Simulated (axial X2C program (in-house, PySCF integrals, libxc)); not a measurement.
# All-electron X2C curves of SbRb, part 2 of 2

Computed with an in-house X2C program for linear molecules on PySCF integrals; all-electron X2C, Sb dyall-cv3z, Rb dyall-cv3z.

## (9) PBE0, 2c

State followed: Ω = 1 (excess of +ω over −ω: ω = -1/2, ω = 3/2). The scan is laid around 3.443 Å, a first estimate of the minimum, and this SCF restarts from the orbitals of the search.

Output at 3.443 Å:

```text
two-component X2C + atomic mean field  PBE0
basis functions 252  fitting functions 1324  grid points 5807
iter        total energy     max residual
   1      -9457.353151182     1.08e+00
   2      -9457.429893520     3.70e-03
   3      -9457.429923107     2.02e-03
   4      -9457.429979423     2.15e-04
   5      -9457.429980134     1.24e-04
   6      -9457.429980485     4.29e-05
   7      -9457.429980627     2.46e-05
   8      -9457.429980667     1.18e-05
   9      -9457.429980673     5.26e-06
converged
one-electron -13606.26104237  Coulomb 4136.84009844  exact exchange -67.24586596  xc functional -205.80238598  nuclear repulsion 290.02538397  atomic mean-field constant -4.98616878
```

Along the bond, energies from the lowest point:

| R (Å) | E (eV) | μ (D) | HOMO (eV) | LUMO (eV) | iterations |
| --- | --- | --- | --- | --- | --- |
| 2.995 | 0.3172 | 8.54 | -3.77 | -1.85 | 17 |
| 3.133 | 0.1308 | 8.94 | -3.74 | -1.75 | 12 |
| 3.236 | 0.0510 | 9.24 | -3.72 | -1.70 | 11 |
| 3.340 | 0.0107 | 9.52 | -3.69 | -1.65 | 10 |
| 3.443 | 0.0000 | 9.79 | -3.66 | -1.61 | 9 |
| 3.563 | 0.0163 | 10.07 | -3.62 | -1.58 | 10 |
| 3.684 | 0.0543 | 10.33 | -3.58 | -1.57 | 10 |
| 3.839 | 0.1251 | 10.61 | -3.52 | -1.62 | 11 |
| 4.028 | 0.2301 | 10.83 | -3.46 | -1.70 | 11 |
| 4.304 | 0.3938 | 10.84 | -3.38 | -1.80 | 12 |

Dipoles are positive if Rb is the positive end.

Outer spinors at the reference distance:

```
   ω  occupied  ε (eV)              atomic character     λ mixture
 5/2       yes  -33.54                     100% Sb d        100% δ
 3/2       yes  -33.32                     100% Sb d  79% π, 21% δ
-5/2       yes  -33.31                     100% Sb d        100% δ
-3/2       yes  -33.26                     100% Sb d  87% π, 13% δ
 1/2       yes  -33.24                     100% Sb d  57% σ, 43% π
-1/2       yes  -33.23                     100% Sb d  66% σ, 34% π
-1/2       yes  -18.51                     100% Rb p  72% π, 28% σ
 1/2       yes  -18.51                     100% Rb p  72% π, 28% σ
-3/2       yes  -17.67                     100% Rb p        100% π
 3/2       yes  -17.67                     100% Rb p        100% π
 1/2       yes  -17.60                      99% Rb p  72% σ, 28% π
-1/2       yes  -17.60                      99% Rb p  72% σ, 28% π
 1/2       yes  -12.72    86% Sb s, 6% Rb p, 5% Rb d        100% σ
-1/2       yes  -11.06    86% Sb s, 6% Rb p, 5% Rb d        100% σ
-1/2       yes   -4.88    93% Sb p, 4% Rb d, 2% Rb p   96% π, 4% σ
 3/2       yes   -4.46    92% Sb p, 5% Rb d, 3% Rb p        100% π
 1/2       yes   -4.31   83% Sb p, 10% Rb s, 3% Rb d   94% σ, 6% π
-1/2       yes   -3.66   76% Sb p, 18% Rb s, 3% Rb d   97% σ, 3% π
 1/2        no   -1.61   66% Sb p, 19% Rb s, 9% Rb p  77% π, 23% σ
-1/2        no   -1.43  65% Rb s, 23% Rb p, 10% Sb p        100% σ
-3/2        no   -1.33   80% Sb p, 12% Rb p, 8% Rb d        100% π
 1/2        no   -1.31  57% Rb s, 21% Sb p, 18% Rb p  83% σ, 17% π
```

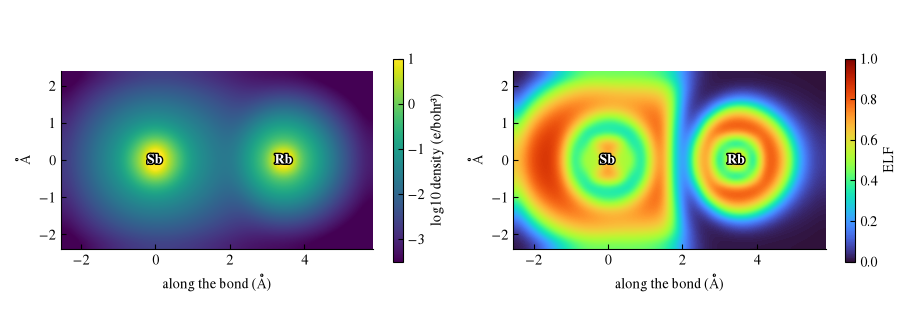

PBE0 fields in a plane through the axis, from a grid of 0.3 Å; Sb lies at z = 0 and Rb at z = 3.443 Å; the ELF is damped to zero where the density is low.

Re = 3.434 Å, ωe = 108.7 cm⁻¹, ωexe = 0.248 cm⁻¹, Be = 0.02866 cm⁻¹, De = 1.21 eV, μ = 9.76 D.

## (10) HF, 2c

The SCF at the reference distance of 3.443 Å:

```text
two-component X2C + atomic mean field  HF
basis functions 252  fitting functions 1324  grid points 5807
iter        total energy     max residual
   1      -9453.365192569     3.87e-01
   2      -9453.395124647     6.98e-03
   3      -9453.396070285     8.06e-03
   4      -9453.396240744     2.38e-03
   5      -9453.396307011     1.32e-03
   6      -9453.396369081     2.51e-03
   7      -9453.396420262     1.87e-03
   8      -9453.396450805     5.13e-04
   9      -9453.396464024     3.59e-04
  10      -9453.396468465     3.86e-04
  11      -9453.396470711     1.56e-04
  12      -9453.396471768     7.38e-05
  13      -9453.396472097     7.70e-05
  14      -9453.396472164     2.73e-05
  15      -9453.396472176     6.63e-06
  16      -9453.396472179     5.43e-06
  17      -9453.396472179     2.11e-06
converged
one-electron -13605.62001759  Coulomb 4136.29041718  exact exchange -269.10608696  xc functional 0.00000000  nuclear repulsion 290.02538397  atomic mean-field constant -4.98616878
```

No constants are quoted: the solution changes its character somewhere along the scan, so the fit is set aside.

## (11) BP86, 2c

The SCF at the reference distance of 3.443 Å:

```text
two-component X2C + atomic mean field  BP86
basis functions 252  fitting functions 1324  grid points 5807
iter        total energy     max residual
   1      -9459.189223435     1.59e-01
   2      -9459.194631327     4.01e-03
   3      -9459.194719368     3.06e-03
   4      -9459.194743919     6.30e-04
   5      -9459.194747120     6.23e-04
   6      -9459.194748827     1.28e-04
   7      -9459.194749119     1.33e-04
   8      -9459.194749295     6.22e-05
   9      -9459.194749324     1.93e-05
  10      -9459.194749330     6.64e-06
converged
one-electron -13605.91038394  Coulomb 4136.46308244  exact exchange 0.00000000  xc functional -274.78666302  nuclear repulsion 290.02538397  atomic mean-field constant -4.98616878
```

Re = 3.451 Å, ωe = 104.0 cm⁻¹, ωexe = 0.246 cm⁻¹, Be = 0.02837 cm⁻¹, De = 1.29 eV, μ = 8.94 D.

## (12) MP2 and beyond, 2c

Correlated methods: 14 electrons correlated (frozen shells, counted by type: Sb 4 s, 3 p, 2 d; Rb 3 s, 2 p, 1 d), 322 virtual spinors in MP2, 90 natural virtuals in coupled cluster.

Output of the correlated part at 3.443 Å:

```text
correlated 14  virtual 322  natural virtual 90  E(MP2) -0.276994049  MP2 remainder -0.014841526
iter   CCSD correlation   residual
   1     -0.286538213   1.06e-01
   2     -0.293603543   3.51e-02
   3     -0.293891294   1.12e-02
   4     -0.293913651   5.60e-03
   5     -0.293926662   2.92e-03
   6     -0.293927790   1.46e-03
   7     -0.293932558   7.84e-04
   8     -0.293932903   4.83e-04
   9     -0.293932551   3.13e-04
  10     -0.293934538   2.03e-04
  11     -0.293935510   1.36e-04
  12     -0.293936113   6.59e-05
  13     -0.293936216   2.44e-05
  14     -0.293936327   1.04e-05
  15     -0.293936378   5.68e-06
  16     -0.293936407   3.31e-06
  17     -0.293936417   1.96e-06
(T) -0.009266317  T1 0.0157  D1 0.0385  max T2 0.061
```

MP2: No constants are quoted: the reference changes its character somewhere along the scan, so the fit is set aside.

CCSD: No constants are quoted: the reference changes its character somewhere along the scan, so the fit is set aside.

CCSD(T): No constants are quoted: the reference changes its character somewhere along the scan, so the fit is set aside.

## (13) A higher determinant, 2c

State: Ω = 2 (excess of +ω over −ω: ω = 1/2, ω = 3/2).

Output at the reference distance:

```text
two-component X2C + atomic mean field  PBE0
basis functions 252  fitting functions 1324  grid points 5807
iter        total energy     max residual
   1      -9457.344775187     1.07e+00
   2      -9457.418542547     3.64e-03
   3      -9457.418554560     2.06e-03
   4      -9457.418618041     2.94e-04
   5      -9457.418618765     1.85e-04
   6      -9457.418619601     7.95e-05
   7      -9457.418619825     4.93e-05
   8      -9457.418619962     2.40e-05
   9      -9457.418619978     1.60e-05
  10      -9457.418619980     4.25e-06
converged
one-electron -13605.98463917  Coulomb 4136.56291834  exact exchange -67.24323919  xc functional -205.79287515  nuclear repulsion 290.02538397  atomic mean-field constant -4.98616878
```

| R (Å) | E above the lowest PBE0 point (eV) |
| --- | --- |
| 2.995 | 0.390 |
| 3.133 | 0.300 |
| 3.236 | 0.277 |
| 3.340 | 0.283 |
| 3.443 | 0.309 |
| 3.563 | 0.359 |
| 3.684 | 0.423 |
| 3.839 | 0.518 |
| 4.028 | 0.639 |

Re = 3.264 Å, ωe = 115.0 cm⁻¹, ωexe = 0.289 cm⁻¹, Be = 0.03172 cm⁻¹, μ = 10.55 D. Te = 0.28 eV.

## (14) The 2c curves together

Energy (eV) of the followed determinant, 2c, from each level's lowest point:

```csv
R (Å),PBE0,HF (jumps),MP2 (its reference jumps),CCSD (its reference jumps),CCSD(T) (its reference jumps),BP86
2.995,0.317,0.488,0.366,n/a,n/a,0.322
3.133,0.131,0.240,0.158,0.163,0.158,0.137
3.236,0.051,0.121,0.066,0.069,0.067,0.056
3.340,0.011,0.048,0.017,0.018,0.017,0.014
3.443,0.000,0.010,0.000,0.000,0.000,0.000
3.563,0.016,0.000,0.012,0.010,0.011,0.012
3.684,0.054,0.018,0.047,0.045,0.046,0.044
3.839,0.125,0.068,0.116,0.114,0.116,0.106
4.028,0.230,0.154,0.220,n/a,n/a,0.200
4.304,0.394,0.245,0.465,n/a,n/a,0.349
```

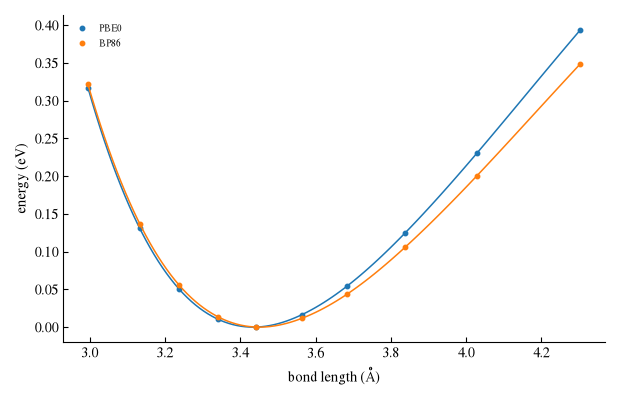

Curves of the followed state, 2c, each from its own lowest point. Left out: HF, MP2, CCSD, CCSD(T).

Time for the job: 4.3 min (1 thread of Arm Neoverse V1, shared host); peak memory 1 GiB.

## (15) What came out

This closing draws on all 2 parts.

Lowest determinant that the search found at its distance, spin-free: M_S = 1, Λ = 0 (beyond closed shells: π+α, π-α).

Lowest determinant that the search found at its distance, 2c: Ω = 1 (excess of +ω over −ω: ω = -1/2, ω = 3/2).

```csv
Hamiltonian,level,Re (Å),ωe (cm⁻¹),De (eV),μ (D)
spin-free,PBE0,3.442,109.4,1.23,9.73
spin-free,BP86,3.458,104.8,1.31,8.92
2c,PBE0,3.434,108.7,1.21,9.76
2c,BP86,3.451,104.0,1.29,8.94
```

Dipoles are positive if Rb is the positive end. No constants: spin-free HF (the solution changes its character somewhere along the scan, so the fit is set aside); spin-free MP2 (the reference changes its character somewhere along the scan, so the fit is set aside); spin-free CCSD (the reference changes its character somewhere along the scan, so the fit is set aside); spin-free CCSD(T) (the reference changes its character somewhere along the scan, so the fit is set aside); 2c HF (the solution changes its character somewhere along the scan, so the fit is set aside); 2c MP2 (the reference changes its character somewhere along the scan, so the fit is set aside); 2c CCSD (the reference changes its character somewhere along the scan, so the fit is set aside); 2c CCSD(T) (the reference changes its character somewhere along the scan, so the fit is set aside).

Time per point (s) on 1 thread of Arm Neoverse V1, shared host (2c runs); the times are rough: PBE0 1.8, BP86 0.63.

At PBE0, going from spin-free to two-component changes Re by -8 mÅ, ωe by -0.6 %, which is small (part of it comes from the scalar share of the two-electron terms). It costs about 1.7 times the time. De moves by -0.01 eV; both De rest on single-determinant atoms, which can miss part of an open shell's spin–orbit lowering.

De refers to Sb + Rb, each in the lowest determinant found, which need not be this curve's own limit. Each curve is one determinant whose occupation by symmetry is held fixed; it was picked as the lowest of a PBE0 search that is not exhaustive. De is counted from the lowest determinant-based energies of the atoms at the same level, without counterpoise correction. Density functionals use the spin component along the axis (collinear). With several unpaired electrons one determinant need not be a pure state.

Run times: 13 timed runs behind this (inputs of 2 atoms) took 5.6 to 74 s of wall time each (median 17 s), on one thread of Arm Neoverse V1. The machines were shared, so the times are rough.
